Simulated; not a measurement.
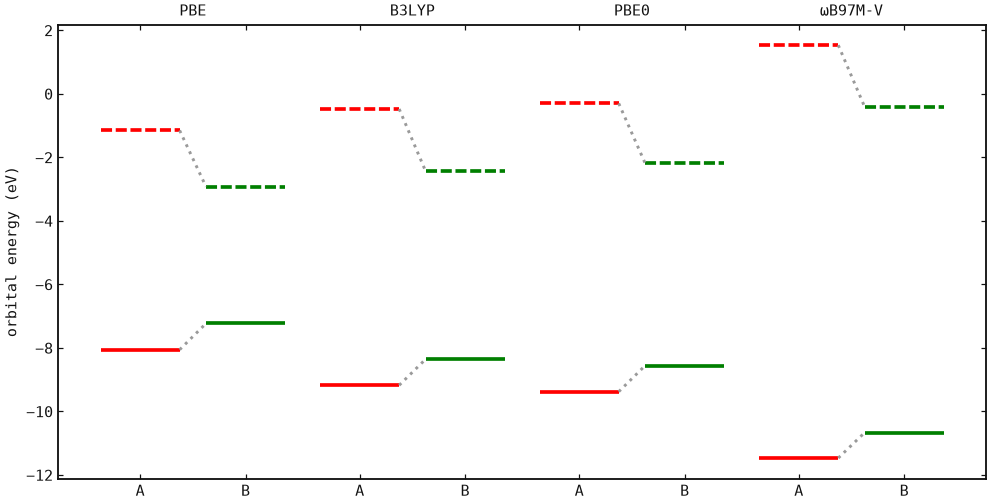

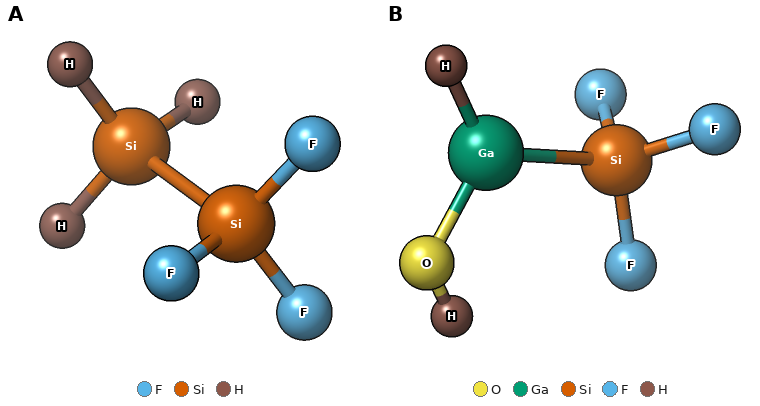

One change: A, Si₂H₃F₃ (SMILES F[Si](F)(F)[SiH3]), becomes B, GaSiH₂OF₃ (SMILES [OH][GaH][Si](F)(F)F). SiH₃ on Si is replaced by GaH₂O (bound through Ga). HOMO (solid) and LUMO (dashed) computed in def2-TZVPP at PBE0-D4/def2-TZVP geometries, both minima by their frequencies, gas phase. Empty levels above zero depend strongly on the basis.

What does the change do to HOMO and LUMO?

Answer. PBE: the HOMO rises by 0.83 eV, the LUMO falls by 1.77 eV, and the separation goes from 6.90 to 4.31 eV. B3LYP: the HOMO rises by 0.82 eV, the LUMO falls by 1.95 eV, and the separation goes from 8.70 to 5.93 eV. PBE0: the HOMO rises by 0.82 eV, the LUMO falls by 1.88 eV, and the separation goes from 9.08 to 6.38 eV. ωB97M-V: the HOMO rises by 0.80 eV, the LUMO falls by 1.94 eV, and the separation goes from 13.00 to 10.26 eV.

Do the functionals agree on the effect?

Answer. They agree on the direction for both levels; the HOMO shift lies between 0.80 and 0.83 eV and the LUMO shift between −1.95 and −1.77 eV, while the separations themselves differ by up to 6.1 eV between functionals.
